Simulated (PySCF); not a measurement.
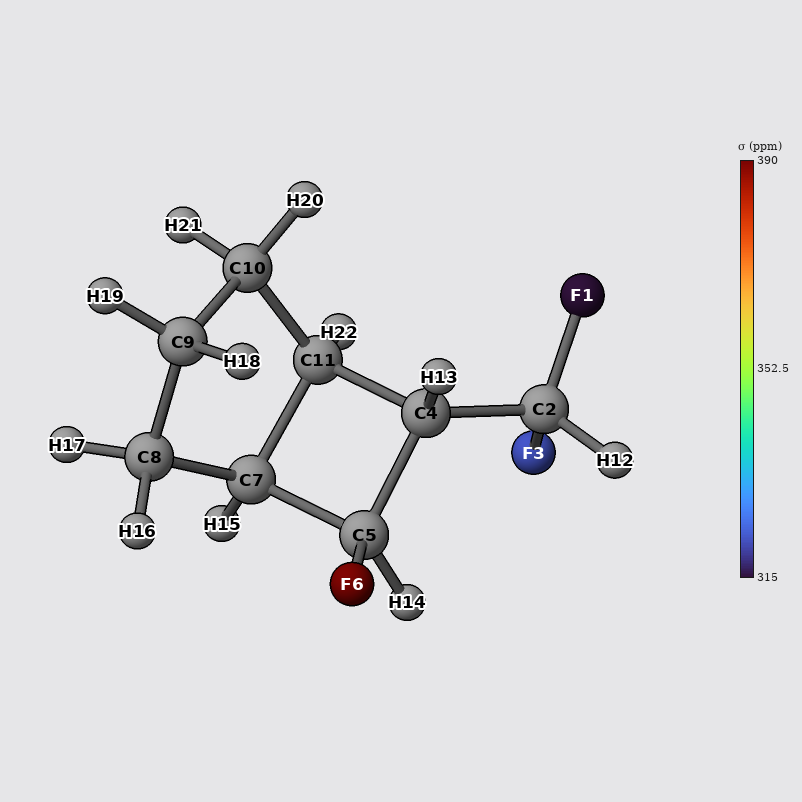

Atoms are coloured by their isotropic NMR shieldings (F only, the others grey). Computed geometry: GFN2-xTB optimisation. No frequency run is at hand to confirm it as a minimum. Level of theory: GIAO PBE0/pcSseg-1 NMR shielding, non-relativistic, gas phase (PySCF 2.14.0).

List the isotropic NMR shieldings of the F atoms.

```json
{"atom": "F1", "σ (ppm)": "315.2"}
{"atom": "F3", "σ (ppm)": "321.9"}
{"atom": "F6", "σ (ppm)": "389.5"}
```

The PBE0/pcSseg-1 NMR shielding run behind this (22 atoms in its input) took 74 s on one thread of Arm Neoverse V1, with a peak memory of 1 GiB. The host was shared with other jobs, which can slow a run.
